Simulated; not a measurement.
The Th²⁺ ion; electrons: [Rn] 5f1 6d1. It is put inside a hard spherical wall of varying radius. Method: scalar-relativistic Kohn-Sham, PBE, spin-unpolarised, spherical densities, finite nucleus; computed with the in-house radial solver. Wanted, and plotted below: the outer orbital energies, on a scale that is linear within ±10 eV and logarithmic beyond.

The levels rise as the wall closes in: 5f goes from −13.7 eV at 15 bohr to 146.4 eV at 1.5 bohr and passes zero between 8 and 2.5 bohr. On compression 5f drops below 6d between 8 and 2.5 bohr, 5f drops below 7s between 8 and 2.5 bohr, 5f drops below 6p between 2.5 and 2 bohr and 5f drops below 6s between 2 and 1.5 bohr; in each crossing pair the level of higher l rises less. The fastest to rise is 7p (by 710.7 eV), the slowest 5f (by 160.1 eV): the wall presses hardest on the most extended orbitals.

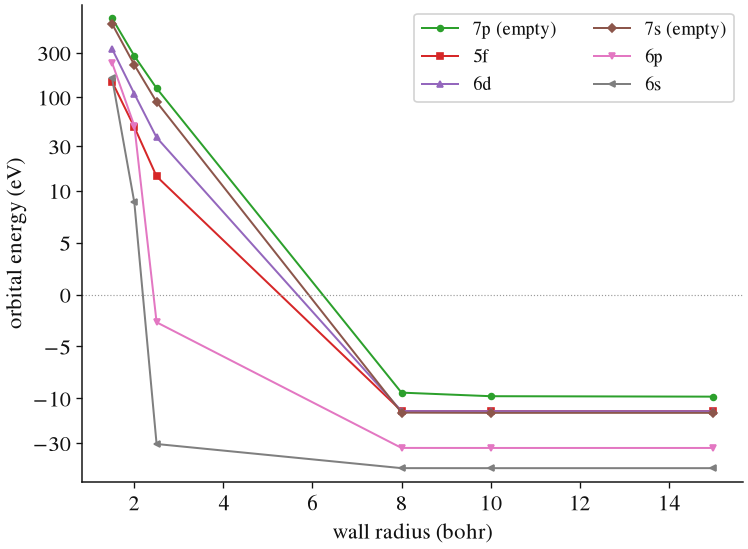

Timing: 6 timed runs behind this took 0.21 to 0.23 s of wall time each (median 0.23 s), on one thread (processor not recorded).
